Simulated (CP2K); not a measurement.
**C3H10BP (SMILES [PH3+][BH2-]C1CC1) at MNDO**

What is the energy difference between two shapes of C3H10BP at MNDO? 

Program for the calculation: CP2K 2026.2.

### 1 The structure to begin with

The species is C3H10BP (15 atoms), meant as a singlet with charge 0. SMILES: `[PH3+][BH2-]C1CC1`. The coordinates come from a GFN2-xTB relaxation. This is one conformer, not always the lowest.

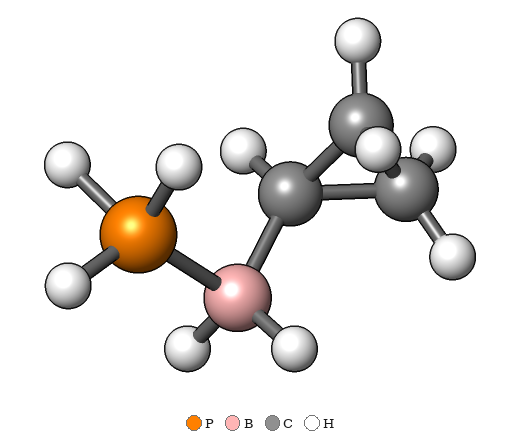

Viewed from a chosen angle; phosphorus orange, boron pink, carbon grey, hydrogen white.

### 2 The energy at MNDO

File molecule.pdb:

```
HETATM    1 P    MOL A   1      -0.649  -1.922  -0.329  1.00  0.00           P
HETATM    2 B    MOL A   1       0.583  -0.855   0.708  1.00  0.00           B
HETATM    3 C    MOL A   1       0.637   0.481  -0.202  1.00  0.00           C
HETATM    4 C    MOL A   1      -0.553   1.403  -0.291  1.00  0.00           C
HETATM    5 C    MOL A   1       0.679   1.845   0.431  1.00  0.00           C
HETATM    6 H    MOL A   1      -1.891  -1.367  -0.573  1.00  0.00           H
HETATM    7 H    MOL A   1      -0.315  -2.152  -1.652  1.00  0.00           H
HETATM    8 H    MOL A   1      -1.089  -3.209  -0.046  1.00  0.00           H
HETATM    9 H    MOL A   1       0.065  -0.713   1.771  1.00  0.00           H
HETATM   10 H    MOL A   1       1.602  -1.472   0.755  1.00  0.00           H
HETATM   11 H    MOL A   1       1.211   0.410  -1.125  1.00  0.00           H
HETATM   12 H    MOL A   1      -0.792   1.873  -1.236  1.00  0.00           H
HETATM   13 H    MOL A   1      -1.426   1.166   0.305  1.00  0.00           H
HETATM   14 H    MOL A   1       0.645   1.900   1.508  1.00  0.00           H
HETATM   15 H    MOL A   1       1.292   2.612  -0.022  1.00  0.00           H
END
```

File gas.inp:

```
&GLOBAL
  PROJECT_NAME gas
  RUN_TYPE ENERGY
  PRINT_LEVEL MEDIUM
&END GLOBAL
&FORCE_EVAL
  METHOD QUICKSTEP
  &DFT
    CHARGE 0
    MULTIPLICITY 1
    &QS
      METHOD MNDO
      EPS_DEFAULT 1.0E-10
      &SE
        &COULOMB
          CUTOFF [angstrom] 50
          RC_RANGE [angstrom] 0
        &END COULOMB
        &EXCHANGE
          CUTOFF [angstrom] 50
          RC_RANGE [angstrom] 0
        &END EXCHANGE
      &END SE
    &END QS
    &POISSON
      PERIODIC NONE
      POISSON_SOLVER ANALYTIC
    &END POISSON
    &SCF
      SCF_GUESS ATOMIC
      EPS_SCF 1.0E-06
      MAX_SCF 50
      &OT ON
        MINIMIZER CG
        PRECONDITIONER FULL_ALL
      &END OT
      &OUTER_SCF
        EPS_SCF 1.0E-06
        MAX_SCF 8
      &END OUTER_SCF
    &END SCF
    &PRINT
      &MOMENTS
        PERIODIC F
        REFERENCE COM
        MAX_MOMENT 1
      &END MOMENTS
      &MO_CUBES
        NLUMO 5
        NHOMO -1
        WRITE_CUBE F
      &END MO_CUBES
      &HIRSHFELD OFF
      &END HIRSHFELD
    &END PRINT
  &END DFT
  &SUBSYS
    &CELL
      ABC [angstrom] 11.5 13.8 11.4
      PERIODIC NONE
    &END CELL
    &TOPOLOGY
      COORD_FILE_NAME molecule.pdb
      COORD_FILE_FORMAT PDB
      CONN_FILE_FORMAT OFF
      &CENTER_COORDINATES
      &END CENTER_COORDINATES
    &END TOPOLOGY
  &END SUBSYS
&END FORCE_EVAL
```

Run with:

```
OMP_NUM_THREADS=1 cp2k.psmp gas.inp > gas.out
```

Log (excerpt; [...] marks lines left out):

```text
CP2K| version string:                                       CP2K version 2026.2
[...]
 GLOBAL| Method name                                                        CP2K
[...]
 GLOBAL| Run type                                                         ENERGY
[...]
                             - Atoms:                                         15
[...]
                             - Spherical basis functions:                     30
[...]
 Number of electrons:                                                         30
[...]
     1 OT CG       0.15E+00    0.0     0.37558740       -20.2215230091 -2.02E+01
[...]
     5 OT CG       0.43E+00    0.0     0.00000040       -27.5877998064 -2.33E-10
  *** SCF run converged in     5 steps ***
  Core-core repulsion energy [eV]:                           2221.49065569869663
  Core Hamiltonian energy [eV]:                             -1109.30338056835330
  Two-electron integral energy [eV]:                        -3725.77897083811195
  Electronic energy [eV]:                                   -2972.19286598740928
  Total energy [eV]:                                         -750.70221028871254
  Atomic reference energy [eV]:                               751.82705893652962
  Heat of formation [kcal/mol]:                                25.93962810182443
[...]
 SE_DIPOLE| Moment [Debye]          3.00824711       2.65639115       2.63244783
 SE_DIPOLE| Derivative [a.u.]       0.00000000       0.00000000       0.00000000
 *** WARNING in qs_scf_post_se.F:140 :: Printing of MO cube files not ***
 *** implemented for Semi-Empirical method.                           ***
 ENERGY| Total FORCE_EVAL ( QS ) energy [hartree]            -27.587799806360778
[...]
```

It took 0.66 s on 1 thread of Arm Neoverse V2, shared host.

### 3 The distorted shape

molecule.pdb, as its differences from that of step 2:

```diff
@@ -3,3 +3,3 @@
 HETATM    3 C    MOL A   1       0.637   0.481  -0.202  1.00  0.00           C
-HETATM    4 C    MOL A   1      -0.553   1.403  -0.291  1.00  0.00           C
+HETATM    4 C    MOL A   1      -0.430   1.447  -0.219  1.00  0.00           C
 HETATM    5 C    MOL A   1       0.679   1.845   0.431  1.00  0.00           C
```

File qs.inp:

```
&GLOBAL
    PROJECT qs
    RUN_TYPE ENERGY
    PRINT_LEVEL MEDIUM
&END GLOBAL

&FORCE_EVAL
    METHOD QUICKSTEP
    &DFT
        CHARGE 0
        MULTIPLICITY 1
        &QS
            METHOD MNDO
            EPS_DEFAULT 1.0E-10
            &SE
                &COULOMB
                    CUTOFF [angstrom] 50
                    RC_RANGE [angstrom] 0
                &END COULOMB
                &EXCHANGE
                    CUTOFF [angstrom] 50
                    RC_RANGE [angstrom] 0
                &END EXCHANGE
            &END SE
        &END QS
        ! cluster boundary conditions
        &POISSON
            PERIODIC NONE
            POISSON_SOLVER ANALYTIC
        &END POISSON
        ! self-consistent field
        &SCF
            SCF_GUESS ATOMIC
            EPS_SCF 1.0E-06
            MAX_SCF 50
            &OT ON
                MINIMIZER CG
                PRECONDITIONER FULL_ALL
            &END OT
            &OUTER_SCF
                EPS_SCF 1.0E-06
                MAX_SCF 8
            &END OUTER_SCF
        &END SCF
        &PRINT
            &MOMENTS
                PERIODIC F
                REFERENCE COM
                MAX_MOMENT 1
            &END MOMENTS
            &MO_CUBES
                NLUMO 5
                NHOMO -1
                WRITE_CUBE F
            &END MO_CUBES
            &HIRSHFELD OFF
            &END HIRSHFELD
        &END PRINT
    &END DFT
    &SUBSYS
        ! box in angstrom
        &CELL
            ABC [angstrom] 11.5 13.8 11.4
            PERIODIC NONE
        &END CELL
        &TOPOLOGY
            COORD_FILE_NAME molecule.pdb
            COORD_FILE_FORMAT PDB
            CONN_FILE_FORMAT OFF
            &CENTER_COORDINATES
            &END CENTER_COORDINATES
        &END TOPOLOGY
    &END SUBSYS
&END FORCE_EVAL
```

Run with:

```
OMP_NUM_THREADS=1 cp2k.psmp qs.inp > qs.out
```

Log (excerpt; [...] marks lines left out):

```text
CP2K| version string:                                       CP2K version 2026.2
[...]
 GLOBAL| Method name                                                        CP2K
[...]
 GLOBAL| Run type                                                         ENERGY
[...]
                             - Atoms:                                         15
[...]
                             - Spherical basis functions:                     30
[...]
 Number of electrons:                                                         30
[...]
     1 OT CG       0.15E+00    0.0     0.36991112       -20.1663567426 -2.02E+01
[...]
     4 OT CG       0.41E+00    0.0     0.00000080       -27.5494442750 -1.16E-09
  *** SCF run converged in     4 steps ***
  Core-core repulsion energy [eV]:                           2234.57492683722148
  Core Hamiltonian energy [eV]:                             -1109.89748413699340
  Two-electron integral energy [eV]:                        -3748.67189180152764
  Electronic energy [eV]:                                   -2984.23343003775744
  Total energy [eV]:                                         -749.65850320053585
  Atomic reference energy [eV]:                               751.82705893652962
  Heat of formation [kcal/mol]:                                50.00808723815553
[...]
 SE_DIPOLE| Moment [Debye]          3.02955005       2.55796588       2.61063344
 SE_DIPOLE| Derivative [a.u.]       0.00000000       0.00000000       0.00000000
 *** WARNING in qs_scf_post_se.F:140 :: Printing of MO cube files not ***
 *** implemented for Semi-Empirical method.                           ***
 ENERGY| Total FORCE_EVAL ( QS ) energy [hartree]            -27.549444274952357
[...]
```

It took 0.66 s on 1 thread of Arm Neoverse V2, shared host.

### 4 What came out

Level: MNDO.

```
                              quantity          value
             first shape: total energy   -27.58780 Eh
            first shape: dipole moment         4.80 D
        first shape: heat of formation  25.9 kcal/mol
         distorted shape: total energy   -27.54944 Eh
        distorted shape: dipole moment         4.75 D
    distorted shape: heat of formation  50.0 kcal/mol
energy change with the atoms displaced       1.044 eV
```

**Reading.** With the atoms displaced the energy rises by 1.04 eV (24 kcal/mol). The first shape isn't relaxed at this level, so the change isn't measured from a minimum. Mulliken charges (distorted shape) run from -0.14 on C3 to +0.31 on P1.
